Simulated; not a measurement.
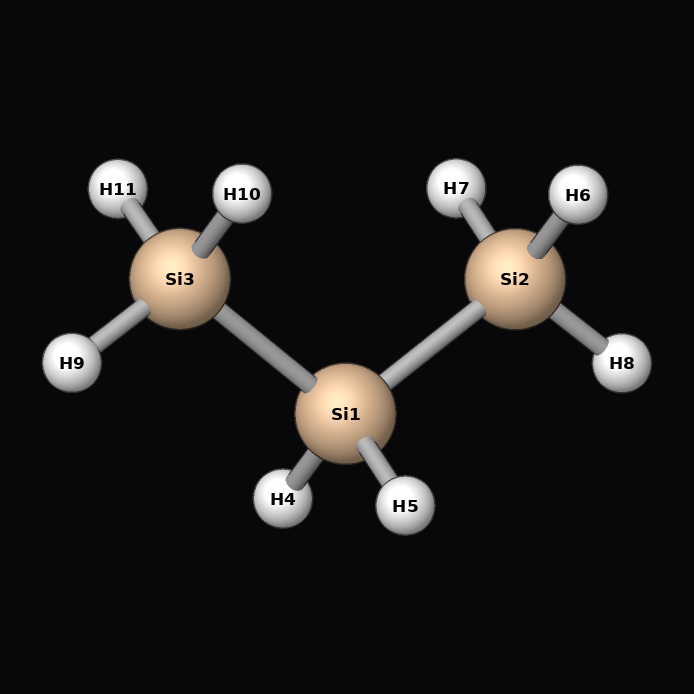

The questions are on Mulliken charges. The geometry was computed by an optimisation with PBE0-D4/def2-TZVP. Method: RKS PBE0-D4/def2-TZVP.

List the Mulliken charges.

```tsv
atom	value (e)
Si1	0.01
Si2	0.02
Si3	0.02
H4	0.00
H5	0.00
H6	−0.01
H7	−0.01
H8	−0.01
H9	−0.01
H10	−0.01
H11	−0.01
```

Mulliken values depend strongly on the basis set and can even reverse the polarity of a bond.

Timing: the PBE0-D4/def2-TZVP relaxation behind this (11 atoms in its input) took 41 s (wall time) on one NVIDIA H100 GPU, with 5 threads of AMD EPYC 7R13. The host and GPU were shared, so the time is rough. The program was a development build.
